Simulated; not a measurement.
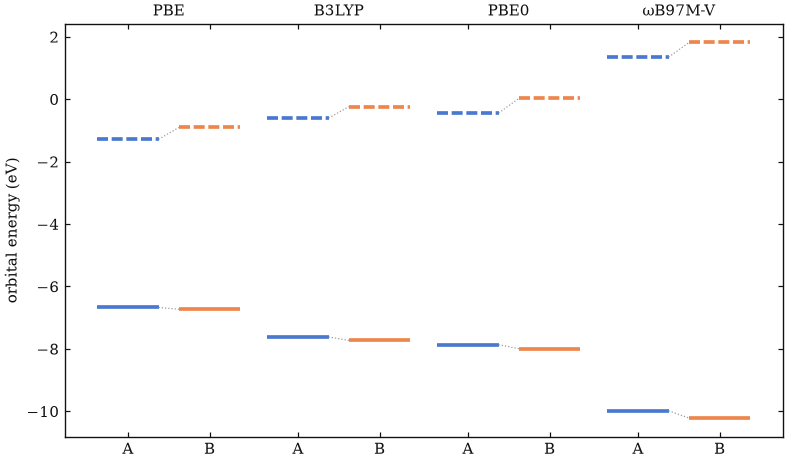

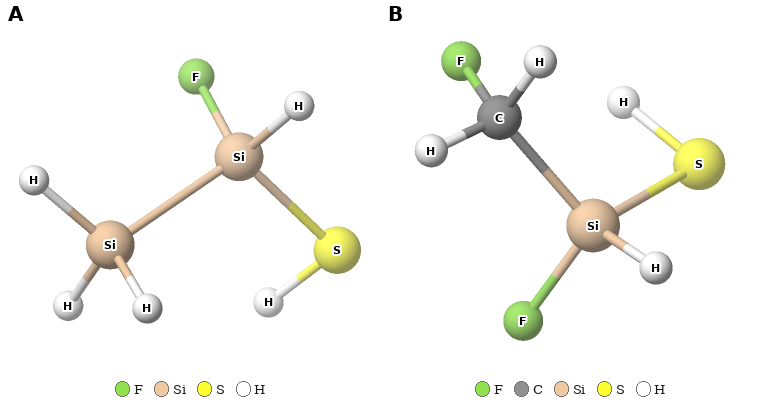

One change: A, Si₂H₅SF (SMILES F[Si@@H]([SiH3])S), becomes B, CH₄F₂SSi (SMILES FC[Si@@H](F)S). SiH₃ on Si is replaced by CH₂F (bound through C). HOMO (solid) and LUMO (dashed) computed in def2-TZVPP at PBE0-D4/def2-TZVP geometries, both minima by their frequencies, gas phase. Empty levels above zero depend strongly on the basis.

Question: What does the change do to HOMO and LUMO?

Answer: PBE: the HOMO falls by 0.06 eV, the LUMO rises by 0.38 eV, and the separation goes from 5.39 to 5.83 eV. B3LYP: the HOMO falls by 0.11 eV, the LUMO rises by 0.37 eV, and the separation goes from 7.01 to 7.49 eV. PBE0: the HOMO falls by 0.13 eV, the LUMO rises by 0.47 eV, and the separation goes from 7.42 to 8.02 eV. ωB97M-V: the HOMO falls by 0.23 eV, the LUMO rises by 0.47 eV, and the separation goes from 11.33 to 12.03 eV.

Question: Do the functionals agree on the effect?

Answer: They agree on the direction for both levels; the HOMO shift lies between −0.23 and −0.06 eV and the LUMO shift between 0.37 and 0.47 eV, while the separations themselves differ by up to 6.2 eV between functionals.

Caveats: one conformer of each flexible molecule.
